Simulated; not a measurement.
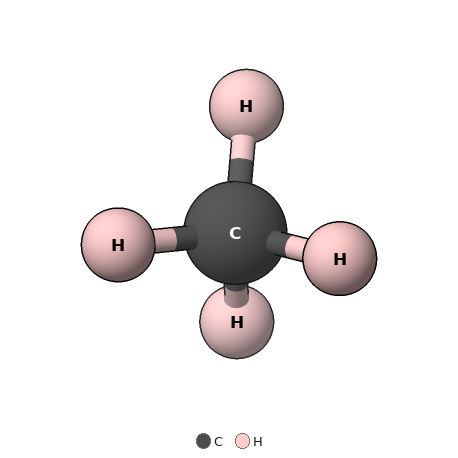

A ball-and-stick model of a molecule.

Identify the structure.

It has 5 atoms: 1 carbon and 4 hydrogen (CH₄). This geometry has Td symmetry. Coordination: 1 C tetrahedral.

The parts below concern this one geometry. Atoms keep their numbers from picture to picture. Computed geometry: PBE0-D4/def2-TZVP optimisation.

**Vibrations**

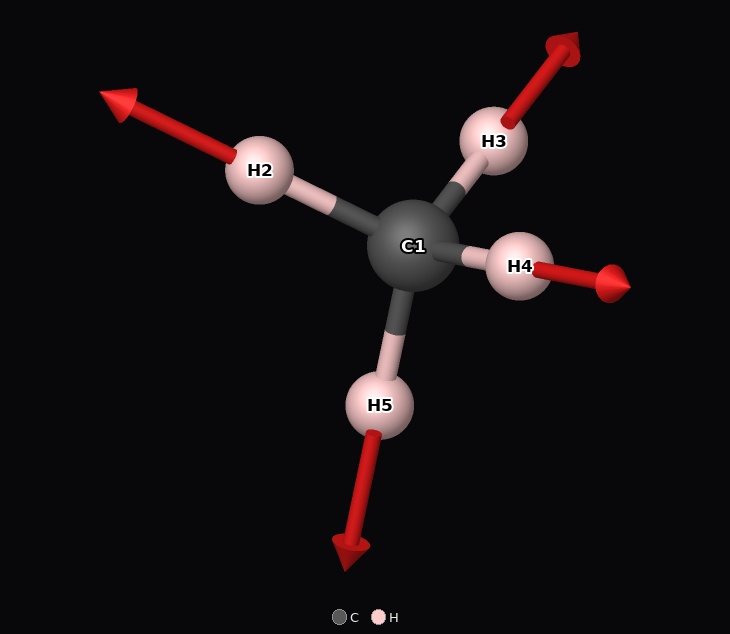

The arrows show one normal mode. Harmonic vibrations computed with RKS PBE0-D4/def2-TZVP at a stationary point of the same level.

Question: What kind of motion is it?

Answer: Mostly in-phase stretching of 4 C–H bonds.

Question: At what wavenumber does it lie?

Answer: 3047 cm⁻¹; it is mode 6 of 9 counted from the lowest.

**Charges**

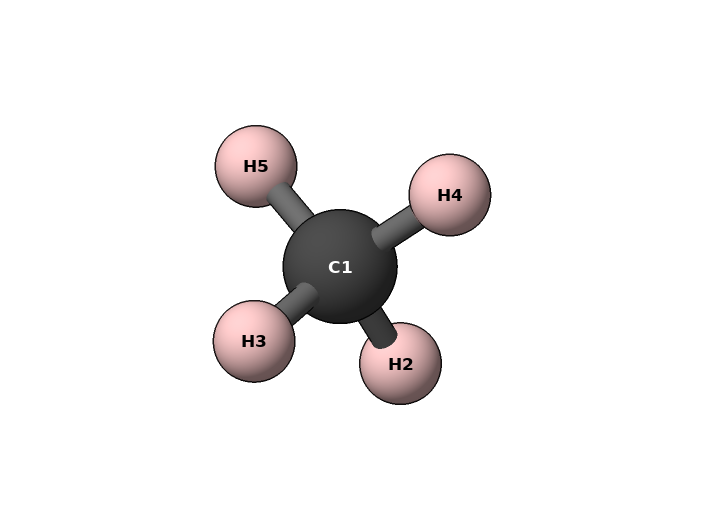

The questions are on Mulliken charges. Properties computed with RKS PBE0-D4/def2-TZVP.

List the Mulliken charges.

```csv
atom,value (e)
C1,−0.53
H2,0.13
H3,0.13
H4,0.13
H5,0.13
```

**Thermal motion**

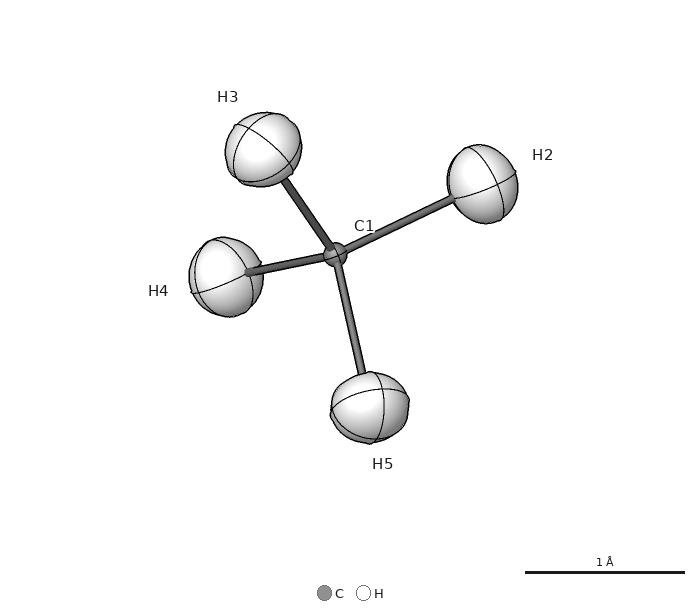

Displacement ellipsoids at the 50 % level, enlarged 2 times, from the internal vibrations of the free molecule (harmonic, no overall translation or rotation; no half-axis is drawn under 0.075 Å). Vibrations computed with RKS PBE0-D4/def2-TZVP. Temperature: 298 K.

Question: Which atom moves most?

Answer: H2, H3, H4, H5, with U_eq = 0.0061 Å².

List U_eq and the three principal root-mean-square amplitudes for each kind of atom.

```csv
atom,U_eq (Å²),rms amplitudes (Å)
C1,0.00021,"0.014, 0.014, 0.014"
"H2, H3, H4, H5",0.0061,"0.071, 0.082, 0.082"
```

Mulliken values depend strongly on the basis set and can even reverse the polarity of a bond.

Wall times with 5 atoms in the input: PBE0-D4/def2-TZVP relaxation, 1.1 s; PBE0-D4/def2-TZVP vibrational analysis, 3.6 s. They ran on 4 threads of Arm Neoverse N1. Launch command: `dft run in.yaml --threads 4 --pin off --events-out ev --progress --plain --max-ram 9574MiB`. The times give a sense of scale, and aren't a controlled comparison. The hosts were shared, so the times are rough. The program was a development build.
